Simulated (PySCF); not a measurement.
Input file:

```
{"job": {"kind": "nmr", "xc": "PBE0", "basis": "pcSseg-1", "pop": false}, "charge": 0, "multiplicity": 1}
C     -3.307500    -0.042100    -1.028700
S     -2.413700    -1.183400     0.017900
C     -0.755000    -0.459900    -0.013100
C      0.298200    -1.261900    -0.284700
O      1.568200    -0.756800    -0.409900
C      1.790300     0.615200    -0.053000
C      3.261300     0.666700     0.110500
N      4.381900     0.730500     0.243200
H     -4.336600    -0.166300    -0.639400
H     -3.254100    -0.448100    -2.036300
H     -2.966200     0.964800    -0.856300
H     -0.806900     0.560400     0.307600
H      0.284100    -2.303100    -0.395600
H      1.437700     1.252700    -0.896700
H      1.469300     0.887600     0.936400
```

Command:

```sh
OMP_NUM_THREADS=1 python probes_run.py task.json out
```

Geometry: GFN2-xTB, MD frame at 250 fs, 300 K.

Theory: PySCF 2.14.0, PBE0/pcSseg-1, SCF density, gas phase, non-relativistic.

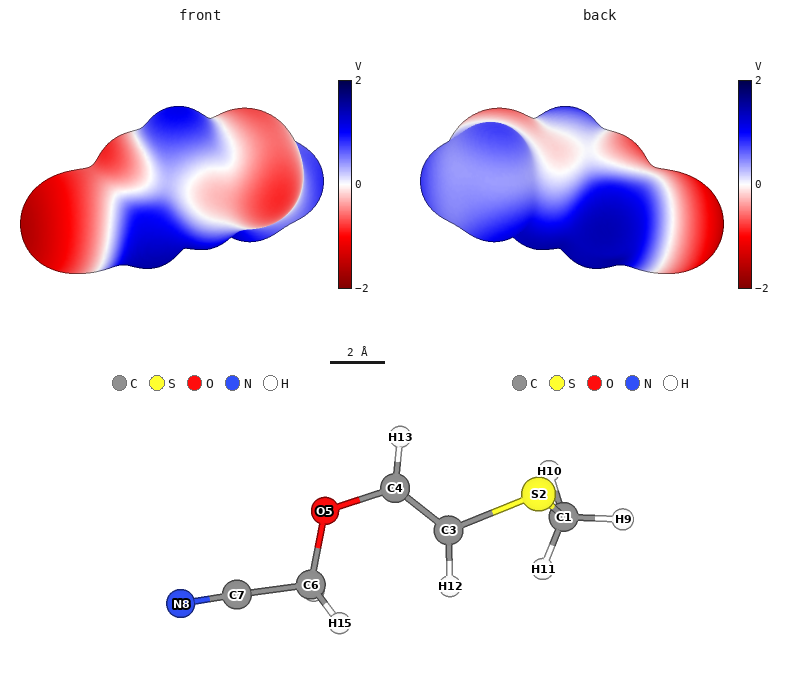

C5H7NOS. The molecular electrostatic potential painted on the density surface at 0.001 e/bohr³, seen from the front and from behind; the colour scale runs from red (negative) to blue (positive). The bare structure is drawn below in the same view.

### Describe the electrostatic potential map.

The most negative region (about −1.5 V, or −35 kcal/mol for a unit charge) lies over N8, the most positive (about +1.5 V, or +35 kcal/mol for a unit charge) over C6, H12, H14 and H15. N8 is a likely acceptor of a hydrogen bond.

### What dipole moment does the calculation give?

Its dipole moment is 4.20 D.

The PBE0/pcSseg-1 NMR shielding run behind this (15 atoms in its input) took 46 s of wall time on one thread of Arm Neoverse N1, with a peak memory of 0.8 GiB. The host was shared with other jobs, which can slow a run.
